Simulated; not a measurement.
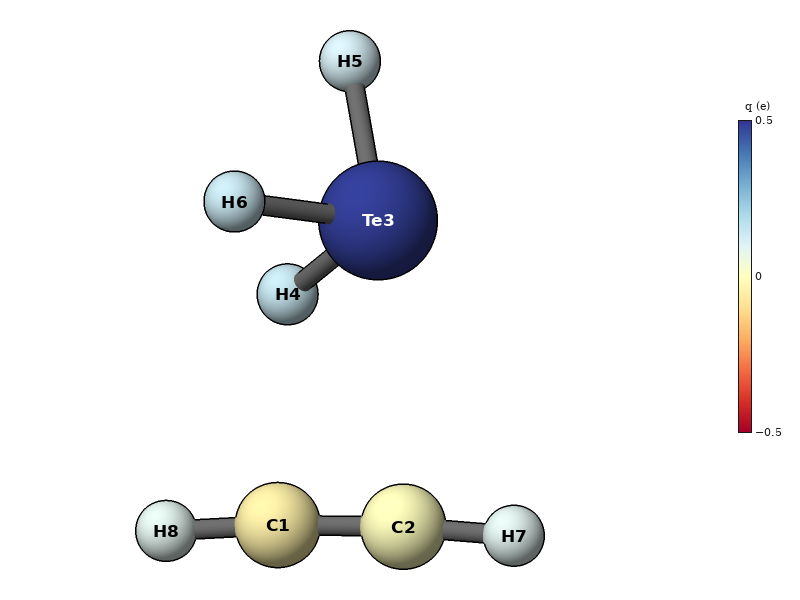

Atoms are coloured by their Mulliken charges. The species has charge +1 and is a spin singlet. Computed geometry: PBE-D4/def2-SVP optimisation. No frequency run is at hand to confirm it as a minimum. Properties computed with RKS PBE-D4/def2-SVP, core potentials on Te.

> Which atom carries the highest charge (most positive or least negative)?

Te3 (0.48 e).

> And the lowest?

C1 (−0.04 e).

Give the Mulliken charges atom by atom.

| atom | value (e) |
| --- | --- |
| C1 | −0.04 |
| C2 | −0.01 |
| Te3 | 0.48 |
| H4 | 0.14 |
| H5 | 0.11 |
| H6 | 0.14 |
| H7 | 0.09 |
| H8 | 0.08 |

Mulliken values depend strongly on the basis set and can even reverse the polarity of a bond.

Cost: the run behind this (8 atoms in its input) needed 39 s on 2 threads of Arm Neoverse V1. The host was shared, and the program was a development build.
